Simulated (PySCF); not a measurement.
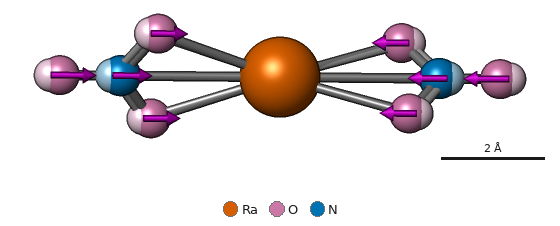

This is a relaxation of RaN2O6. The starting structure is drawn faded, the final one solid; purple arrows show the displacements, magnified 5 times. The two geometries are superimposed by the best rigid fit.

The picture is a ball-and-stick view, seen face on.

These are results of RKS PBE0, Ra CRENBL with ECP78, O def2-SVP, N def2-SVP; non-relativistic Hamiltonian with scalar-relativistic core potentials; density fitting (PySCF), not measurements.

Input
```
mol = gto.M(atom='''
Ra    -0.00000     0.00000    -0.00000
O      0.76370     0.76370     2.61580
O     -0.76370    -0.76370     2.61580
N     -0.00000     0.00000     3.29580
O     -0.00000     0.00000     4.51580
O      0.76370    -0.76370    -2.61580
O     -0.76370     0.76370    -2.61580
N      0.00000    -0.00000    -3.29580
O      0.00000    -0.00000    -4.51580''',
    basis={'Ra': 'CRENBL', 'O': 'def2-SVP', 'N': 'def2-SVP'},
    ecp={'Ra': 'CRENBL'},
    charge=0, spin=0)
mf = dft.RKS(mol, xc='PBE0')
mf.grids.atom_grid = (50, 194)  # f atoms: at least (60, 302), unpruned
mf = mf.density_fit()  # Ra AutoAux, O def2-universal-JKFIT, N def2-universal-JKFIT
mf.conv_tol = 1e-08; mf.max_cycle = 55
mf.kernel(dm0)
# quasi-Newton relaxation in Cartesian coordinates to a largest gradient under 0.00045 Eh/bohr, steps kept in the point group
```

Command:
```bash
OMP_NUM_THREADS=4 python run.py
```

### What did the optimiser do to the structure, and how much energy did it gain?

The largest moves after the best rigid fit, 0.18 Å, are those of O5 and O9. By element the largest moves are O 0.18 Å, N 0.16 Å. Ra stays in place. Among the contacts that change: Ra1–N4 3.296 → 3.137 Å, Ra1–O2 2.830 → 2.693 Å, N4–O5 1.220 → 1.196 Å, O2–N4 1.276 → 1.270 Å. Bond angles that change, for instance: O2–Ra1–O3 44.9° → 47.2°. The energy falls by 23.0 kJ/mol in 4 geometry steps. The largest force component goes from 1.8 to 0.0015 eV/Å.

Run time: the PySCF run behind this (9 atoms in its input) took 21 s on 4 threads of Arm Neoverse V2. The host was shared with other jobs, which can slow a run.
